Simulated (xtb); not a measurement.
# GFN2-xTB run of C3H5ClSi (SMILES Cl[SiH2]C1=CC1)

Aim: the adiabatic singlet–triplet gap of C3H5ClSi at GFN2-xTB, from 2 runs. 

The calculation is run with xtb 6.7.1.

3 further runs of the same task are left out: 3 set aside as unsound or not needed.

### Step 1. The molecule

C3H5ClSi has 10 atoms, charge 0, and is taken as a singlet. SMILES: `Cl[SiH2]C1=CC1`. The shape is that of a GFN2-xTB optimisation. This is one conformer, not always the lowest. The run starts from this shape.

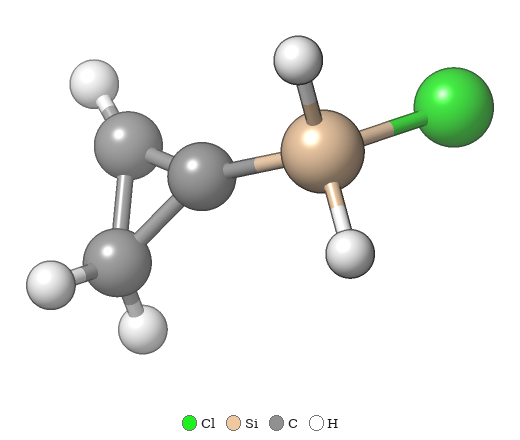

The structure, seen from a chosen angle (chlorine green, silicon light orange, carbon grey, hydrogen white).

### Step 2. A geometry optimisation at GFN2-xTB

The input, struc.sdf:

```

     RDKit          3D

 10 10  0  0  0  0  0  0  0  0999 V2000
   -2.5086   -0.2938    1.6626 Cl  0  0  0  0  0  0  0  0  0  0  0  0
   -0.8618    0.7826    1.2002 Si  0  0  0  0  0  4  0  0  0  0  0  0
    0.1557   -0.1791   -0.0180 C   0  0  0  0  0  0  0  0  0  0  0  0
    0.8517   -1.2217   -0.3878 C   0  0  0  0  0  0  0  0  0  0  0  0
    0.7595   -0.1471   -1.4115 C   0  0  0  0  0  0  0  0  0  0  0  0
   -1.2865    2.0375    0.5867 H   0  0  0  0  0  0  0  0  0  0  0  0
   -0.0958    0.9954    2.4260 H   0  0  0  0  0  0  0  0  0  0  0  0
    1.2531   -2.1835   -0.1818 H   0  0  0  0  0  0  0  0  0  0  0  0
    1.6180    0.4873   -1.6033 H   0  0  0  0  0  0  0  0  0  0  0  0
    0.1146   -0.2775   -2.2732 H   0  0  0  0  0  0  0  0  0  0  0  0
  2  1  1  0
  3  2  1  0
  4  3  2  0
  5  4  1  0
  5  3  1  0
  6  2  1  0
  7  2  1  0
  8  4  1  0
  9  5  1  0
 10  5  1  0
M  END
$$$$
```

The run is started by

```
xtb struc.sdf --gfn 2 -o tight --json --norestart > out.txt
```

Standard output:

```text
* xtb version 6.7.1
[...]
          :  # basis functions                  37          :
[...]
          :  # electrons                        28          :
[...]
          :  Hamiltonian                  GFN2-xTB          :
[...]
          :  net charge                          0          :
          :  unpaired electrons                  0          :
[...]
   *** convergence criteria satisfied after 14 iterations ***
[...]
   *** GEOMETRY OPTIMIZATION CONVERGED AFTER 1 ITERATIONS ***
[...]
   *** convergence criteria satisfied after 3 iterations ***
[...]
         ::                     SUMMARY                     ::
         :::::::::::::::::::::::::::::::::::::::::::::::::::::
         :: total energy             -15.197913376404 Eh    ::
         :: gradient norm              0.000463604804 Eh/a0 ::
         :: HOMO-LUMO gap              3.923442923239 eV    ::
         ::.................................................::
         :: SCC energy               -15.384931634082 Eh    ::
         :: -> isotropic ES            0.019424991275 Eh    ::
         :: -> anisotropic ES          0.000878371643 Eh    ::
         :: -> anisotropic XC          0.008316160986 Eh    ::
         :: -> dispersion             -0.006507716414 Eh    ::
         :: repulsion energy           0.187018257677 Eh    ::
         :: add. restraining           0.000000000000 Eh    ::
         :: total charge               0.000000000000 e     ::
         :::::::::::::::::::::::::::::::::::::::::::::::::::::
[...]
        14        2.0000           -0.3942965             -10.7294 (HOMO)
        15                         -0.2501126              -6.8059 (LUMO)
[...]
     #   Z          covCN         q      C6AA      α(0)
     1  17 Cl       0.804    -0.258   107.228    15.841
     2  14 Si       3.523     0.485   100.141    19.318
     3   6 C        2.837    -0.095    30.387     9.034
     4   6 C        2.886    -0.025    28.618     8.770
     5   6 C        3.804    -0.060    21.651     6.624
     6   1 H        0.919    -0.065     4.494     3.315
     7   1 H        0.919    -0.068     4.577     3.346
     8   1 H        0.927     0.053     2.283     2.363
     9   1 H        0.925     0.015     2.808     2.620
    10   1 H        0.925     0.018     2.757     2.596
[...]
     #   Z sym  total        # sym  WBO       # sym  WBO       # sym  WBO
 ---------------------------------------------------------------------------
     1  17 Cl   1.195 --     2 Si   1.083
     2  14 Si   3.874 --     1 Cl   1.083     3 C    0.927     6 H    0.889
                             7 H    0.885
     3   6 C    3.917 --     4 C    1.940     5 C    0.929     2 Si   0.927
     4   6 C    3.952 --     3 C    1.940     5 C    0.972     8 H    0.965
     5   6 C    3.911 --     9 H    0.977    10 H    0.977     4 C    0.972
                             3 C    0.929
     6   1 H    0.996 --     2 Si   0.889
     7   1 H    0.995 --     2 Si   0.885
     8   1 H    0.997 --     4 C    0.965
     9   1 H    0.999 --     5 C    0.977
    10   1 H    1.000 --     5 C    0.977
 ---------------------------------------------------------------------------
molecular dipole:
                 x           y           z       tot (Debye)
 q only:        0.625       0.371      -0.058
   full:        0.581       0.203      -0.077       1.576
molecular quadrupole (traceless):
[...]
          | TOTAL ENERGY              -15.197913376404 Eh   |
          | GRADIENT NORM               0.000463604804 Eh/α |
          | HOMO-LUMO GAP               3.923442923239 eV   |
           -------------------------------------------------
[...]
```

Standard error:

```text
normal termination of xtb
```

Wall time 0.038 s (1 thread of Intel Xeon 6975P-C (Granite Rapids), shared host).

### Step 3. The triplet: an optimisation with harmonic vibrations at GFN2-xTB

The input, in.coord:

```
$coord angs
    -2.5085700    -0.2938000     1.6625900  Cl
    -0.8618100     0.7825700     1.2002300  Si
     0.1557000    -0.1790700    -0.0180200  C
     0.8517100    -1.2217300    -0.3878500  C
     0.7595400    -0.1471000    -1.4114600  C
    -1.2864600     2.0374700     0.5867500  H
    -0.0958100     0.9953900     2.4260400  H
     1.2530900    -2.1835300    -0.1818100  H
     1.6180400     0.4873300    -1.6032500  H
     0.1145800    -0.2775300    -2.2732100  H
$end
```

The run is started by

```
xtb in.coord --ohess vtight --dipole --uhf 2 | tee in.out
```

Standard output (excerpt; [...] marks lines left out):

```text
* xtb version 6.7.1
[...]
          :  # basis functions                  37          :
[...]
          :  # electrons                        28          :
[...]
          :  Hamiltonian                  GFN2-xTB          :
[...]
          :  net charge                          0          :
          :  unpaired electrons                  2          :
[...]
   *** convergence criteria satisfied after 18 iterations ***
[...]
   *** GEOMETRY OPTIMIZATION CONVERGED AFTER 70 ITERATIONS ***
[...]
   *** convergence criteria satisfied after 3 iterations ***
[...]
         ::                     SUMMARY                     ::
         :::::::::::::::::::::::::::::::::::::::::::::::::::::
         :: total energy             -15.083035038032 Eh    ::
         :: gradient norm              0.000029490105 Eh/a0 ::
         :: HOMO-LUMO gap              3.203397601993 eV    ::
         ::.................................................::
         :: SCC energy               -15.239059388189 Eh    ::
         :: -> isotropic ES            0.019012252922 Eh    ::
         :: -> anisotropic ES          0.001138319726 Eh    ::
         :: -> anisotropic XC          0.006193262620 Eh    ::
         :: -> dispersion             -0.006441143043 Eh    ::
         :: repulsion energy           0.156024350158 Eh    ::
         :: add. restraining           0.000000000000 Eh    ::
         :: total charge               0.000000000651 e     ::
         :::::::::::::::::::::::::::::::::::::::::::::::::::::
[...]
        15        1.0000           -0.3030988              -8.2477 (HOMO)
        16                         -0.1853760              -5.0443 (LUMO)
[...]
molecular dipole:
                 x           y           z       tot (Debye)
 q only:        1.017       0.510      -0.642
   full:        1.145       0.532      -0.511       3.462
molecular quadrupole (traceless):
[...]
          | TOTAL ENERGY              -15.083035038033 Eh   |
          | TOTAL ENTHALPY            -15.014352932566 Eh   |
          | TOTAL FREE ENERGY         -15.054056321430 Eh   |
          | GRADIENT NORM               0.000029504545 Eh/α |
[...]
```

Standard error:

```text
normal termination of xtb
```

It also wrote vibspectrum:

```text
$vibrational spectrum
#  mode     symmetry     wave number   IR intensity    selection rules
#                         cm**(-1)      (km*mol⁻¹)        IR
     1                      -0.00         0.00000          -
     2                      -0.00         0.00000          -
     3                       0.00         0.00000          -
     4                       0.00         0.00000          -
     5                       0.00         0.00000          -
     6                       0.00         0.00000          -
     7        a             47.67         0.52506         YES
     8        a            104.67         0.81567         YES
     9        a            136.23         1.61969         YES
    10        a            241.81         7.34012         YES
    11        a            448.15        61.40098         YES
    12        a            482.37        55.72006         YES
    13        a            551.28        20.47666         YES
    14        a            574.19        13.97309         YES
    15        a            602.20        55.55975         YES
    16        a            704.62       449.05581         YES
    17        a            755.62         6.18396         YES
    18        a            785.06       147.47486         YES
    19        a            868.71        25.03729         YES
    20        a            953.47         2.64553         YES
    21        a            996.17        15.49044         YES
    22        a           1019.70         3.46215         YES
    23        a           1123.12        15.50355         YES
    24        a           1355.91        25.91572         YES
    25        a           1494.81        13.80913         YES
    26        a           2152.75       203.69908         YES
    27        a           2253.43       159.18472         YES
    28        a           2940.33         8.43682         YES
    29        a           2973.94         1.66701         YES
    30        a           3055.78        44.72899         YES
$end
```

Wall time 0.5 s (1 thread of Intel Xeon 6975P-C (Granite Rapids), shared host).

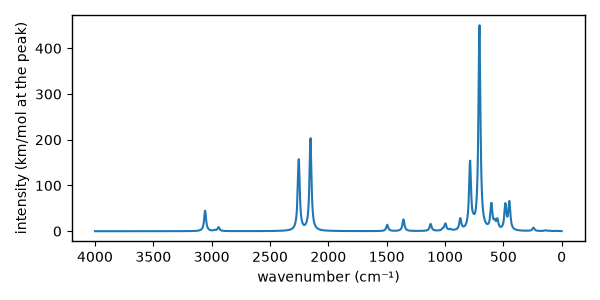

Harmonic infrared spectrum, unscaled, lines broadened by 10 cm⁻¹.

### Step 4. Summary of results

Level: GFN2-xTB.

```
                                                              quantity          value
                                      singlet: total energy at the end   -15.19791 Eh
                                                singlet: dipole moment         1.58 D
                                                  singlet: HOMO energy      -10.73 eV
                                                  singlet: LUMO energy       -6.81 eV
                                                singlet: HOMO–LUMO gap        3.92 eV
                                            singlet: dispersion energy  -17.09 kJ/mol
                               singlet: mean polarisability (D4 model)     73.8 bohr³
                                      triplet: total energy at the end   -15.08304 Eh
                                                triplet: dipole moment         3.46 D
                                  triplet: HOMO energy (partly filled)       -8.25 eV
                                                  triplet: LUMO energy       -5.04 eV
                                            triplet: dispersion energy  -16.91 kJ/mol
                               triplet: mean polarisability (D4 model)     73.5 bohr³
                                   triplet: lowest harmonic wavenumber        48 cm⁻¹
                                  triplet: highest harmonic wavenumber      3056 cm⁻¹
                                            triplet: zero-point energy   159.2 kJ/mol
adiabatic energy of the triplet above the singlet (no zero-point term)       3.126 eV
```

What this shows: The method runs without spin polarisation, so open shells lack the exchange term that lowers high spin: such gaps come out too high and can have the wrong sign. The adiabatic energy of the triplet above the singlet (no zero-point term) is 3.13 eV (72 kcal/mol). All 24 modes (triplet) are real, so the shape is a minimum at this level.
